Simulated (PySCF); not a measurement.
**Run report: C3H3F2OS (charge −1), spin–spin coupling calculation**

C3H3F2OS, charge −1, computed with PBE0/6-311G** indirect spin-spin coupling, non-relativistic, gas phase (PySCF 2.14.0).

The geometry comes from this level: GFN2-xTB. It belongs to a series of runs on one base structure; here: PBE0/6-311G**; damp 0.1. Figures and captions count atoms from 1; the log counts them from 0 in places.

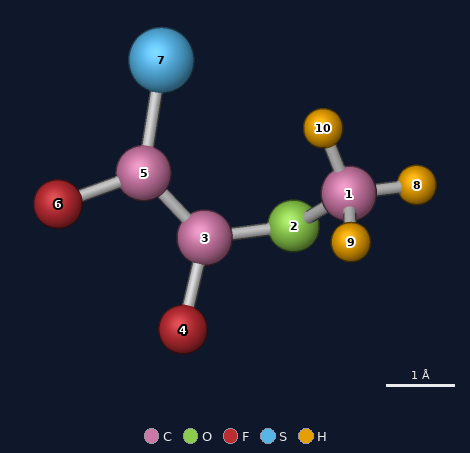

**Figure 1.** The input geometry (ball-and-stick view, seen at a tilt; atoms are numbered from 1 in the order of the input). Bond lengths as drawn: C–C 1.34 Å, C–F 1.38 to 1.40 Å, C–H 1.09 to 1.10 Å, C–O 1.36 to 1.42 Å and C–S 1.68 Å.

### Results in brief

- outcome: converged
- total energy: −788.795391 hartree
- HOMO: −0.35 eV
- LUMO: 5.19 eV
- hardware: 1 CPU thread, shared host
- wall time: 54 s
- peak memory: 0.8 GiB

### Remarks

Settings chosen away from the usual ones: PBE0/6-311G**; damp 0.1.

### Input file
```
{"job": {"kind": "j", "xc": "PBE0", "basis": "6-311G**", "scf": {"damp": 0.1}}, "charge": -1, "multiplicity": 1}
C      1.452548    -0.203460     0.331885
O      0.587883    -0.654680    -0.700484
C     -0.738765    -0.504002    -0.428845
F     -1.339964    -1.725289    -0.117008
C     -1.424419     0.646840    -0.314853
F     -2.763892     0.514566     0.007520
S     -0.814399     2.198549    -0.548541
H      2.467874    -0.347875    -0.035605
H      1.305400    -0.777821     1.254265
H      1.276617     0.857825     0.529138
```

The first line tells a small driver script what to run in PySCF; the rest is the geometry in Å.

Launch command:
```bash
OMP_NUM_THREADS=1 python <driver script> task.json out
```

### What the program printed
```
final grid: 95904 points
cycle   1  E = -788.6668169899  dE =  9.261e-01  |g| = 8.206e-01  |ddm| = 2.756e+00
cycle   2  E = -788.5328284758  dE =  1.340e-01  |g| = 1.216e+00  |ddm| = 1.641e+00
cycle   3  E = -788.7917165776  dE = -2.589e-01  |g| = 1.182e-01  |ddm| = 1.023e+00
cycle   4  E = -788.7946851752  dE = -2.969e-03  |g| = 5.336e-02  |ddm| = 1.967e-01
cycle   5  E = -788.7953327565  dE = -6.476e-04  |g| = 1.643e-02  |ddm| = 6.951e-02
cycle   6  E = -788.7953858928  dE = -5.314e-05  |g| = 5.082e-03  |ddm| = 1.790e-02
cycle   7  E = -788.7953902918  dE = -4.399e-06  |g| = 1.844e-03  |ddm| = 5.947e-03
cycle   8  E = -788.7953910878  dE = -7.960e-07  |g| = 3.177e-04  |ddm| = 1.978e-03
cycle   9  E = -788.7953911085  dE = -2.064e-08  |g| = 1.126e-04  |ddm| = 3.266e-04
cycle  10  E = -788.7953911104  dE = -1.903e-09  |g| = 4.129e-05  |ddm| = 1.197e-04
cycle  11  E = -788.7953911107  dE = -3.170e-10  |g| = 1.236e-05  |ddm| = 4.554e-05
converged SCF energy = -788.7953911107

Indirect spin-spin couplings (Hz)
  i      j    bonds     total        FC       PSO       DSO        SD
  0 C    1 O    1     25.981    27.288    -1.179    -0.129         -
  0 C    2 C    2     -8.462    -8.296    -0.184     0.018         -
  0 C    3 F    3     -8.017    -7.877     0.260    -0.203    -0.197
  0 C    4 C    3      3.892     3.864     0.003     0.024         -
  0 C    5 F    4      6.254     5.959     0.223    -0.237     0.309
  0 C    6 S    4      1.085     1.173    -0.092     0.003         -
  0 C    7 H    1    123.518   122.293     0.407     0.817         -
  0 C    8 H    1    124.180   122.969     0.349     0.862         -
  0 C    9 H    1    137.440   136.446     0.108     0.887         -
  1 O    2 C    1     27.985    24.764     3.414    -0.193         -
  1 O    3 F    2    -17.687    -8.943    -3.511     0.006    -5.240
  1 O    4 C    2     -3.687    -4.363     0.690    -0.014         -
  1 O    5 F    3     10.172     3.856     7.081     0.185    -0.950
  1 O    7 H    2    -11.681   -10.855    -0.851     0.025         -
  1 O    8 H    2     -2.688    -2.056    -0.721     0.090         -
  1 O    9 H    2     -2.561    -1.934    -0.682     0.055         -
  2 C    3 F    1   -308.545  -328.132    13.795     1.173     4.619
  2 C    4 C    1    151.380   157.796    -6.868     0.451         -
  2 C    5 F    2     56.670    57.241   -10.919     0.134    10.214
  2 C    6 S    2     -0.617     0.089    -0.710     0.004         -
  2 C    7 H    3      9.540     9.655     0.367    -0.482         -
  2 C    8 H    3      2.051     2.072    -0.163     0.142         -
  2 C    9 H    3      0.827     0.800    -0.180     0.206         -
  3 F    4 C    2     28.120    36.444   -17.504     0.044     9.136
  3 F    5 F    3     14.757   -25.351     5.847     0.314    33.947
  3 F    6 S    3    -16.407    -4.715   -13.524    -0.096     1.929
  3 F    7 H    4      1.105     0.933     1.362    -1.352     0.161
  3 F    8 H    4      2.579     2.263     0.796     0.235    -0.716
  3 F    9 H    4      3.430     3.683     0.981    -1.143    -0.091
  4 C    5 F    1   -332.243  -341.776     3.124     1.144     5.265
  4 C    6 S    1    -33.468   -28.979    -4.549     0.060         -
  4 C    8 H    4      0.348     0.288     0.065    -0.005         -
  5 F    6 S    2     -8.076     1.481   -11.124    -0.040     1.607
  5 F    7 H    5      0.546     0.966     0.960    -1.286    -0.094
  5 F    8 H    5      0.764     0.437     0.563    -0.613     0.378
  6 S    9 H    5     -0.383    -0.426    -0.077     0.120         -
  7 H    8 H    2     -9.264    -9.075     2.234    -2.423         -
  7 H    9 H    2    -10.773   -10.667     2.171    -2.276         -
  8 H    9 H    2     -8.586    -8.543     2.036    -2.079         -
```
